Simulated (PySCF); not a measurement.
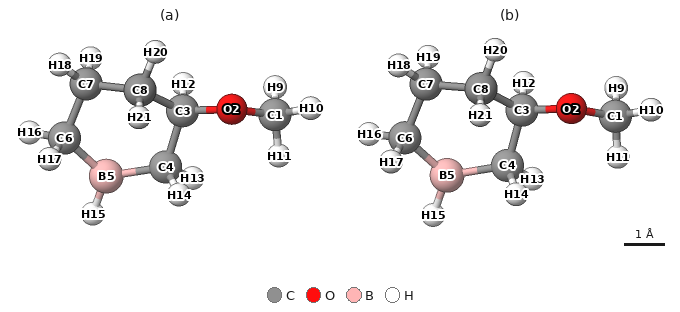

The structure of C₆H₁₃BO before (left) and after (right) a relaxation, at one scale.

The picture is a ball-and-stick view, seen at a tilt.

The start comes from GFN2-xTB. Its atoms were then displaced at random by about 0.01 Å.

These are results of PBE0-D3(BJ)/def2-SVP geometry optimisation, gas phase in PySCF 2.14.0, density-fitted response routines, not measurements. 

Describe what moved and what it gained.

The atom that moves furthest after the best rigid fit is H17 (0.087 Å). By element the largest moves are H 0.087 Å, C 0.064 Å, B 0.028 Å, O 0.021 Å. Some distances before and after: B5–H15 1.162 → 1.215 Å, C1–H9 1.068 → 1.109 Å, C4–H13 1.138 → 1.102 Å, C3–C8 1.554 → 1.521 Å. Among the angles between lasting bonds that change: B5–C4–H14 108.9° → 102.0°, C3–C4–H13 107.1° → 113.1°, B5–C6–H17 106.0° → 101.9°. The energy falls by 0.244 eV in 9 geometry steps.

The PBE0-D3(BJ)/def2-SVP geometry optimisation behind this (21 atoms in its input) needed 1.7 min of wall time on one thread of Intel Xeon 6975P-C, with a peak memory of 0.81 GiB. The host was shared with other jobs.
